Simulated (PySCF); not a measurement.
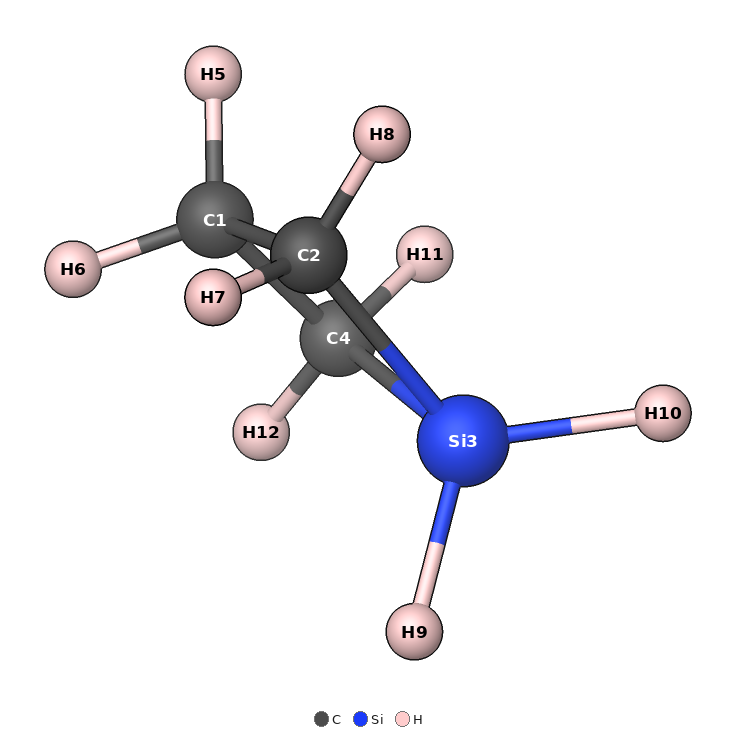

The geometry was computed by an optimisation with GFN2-xTB. No frequency run is at hand to confirm it as a minimum. Method: B3LYP/pcJ-1 indirect spin-spin coupling, non-relativistic, gas phase (PySCF 2.14.0). Isotopes: 13C, 1H, 29Si.

Give the spin–spin coupling constants of these pairs, with the number of bonds between them: Si3/H10, Si3/H9, Si3/C4, Si3/H12, Si3/H8, Si3/H7.

```json
{"pair": "Si3, H10", "bonds apart": "1", "J (Hz)": "−212.0"}
{"pair": "Si3, H9", "bonds apart": "1", "J (Hz)": "−210.1"}
{"pair": "Si3, C4", "bonds apart": "1", "J (Hz)": "−41.9"}
{"pair": "Si3, H12", "bonds apart": "2", "J (Hz)": "6.0"}
{"pair": "Si3, H8", "bonds apart": "2", "J (Hz)": "5.7"}
{"pair": "Si3, H7", "bonds apart": "2", "J (Hz)": "6.0"}
```

The geometry is semi-empirical. Around Si such bond lengths and angles can be off by a tenth of an ångström or more and by several degrees, and values that hang on the shape move with them.

The B3LYP/pcJ-1 indirect spin-spin coupling run behind this (12 atoms in its input) needed 29 s of wall time on one thread (processor not recorded).
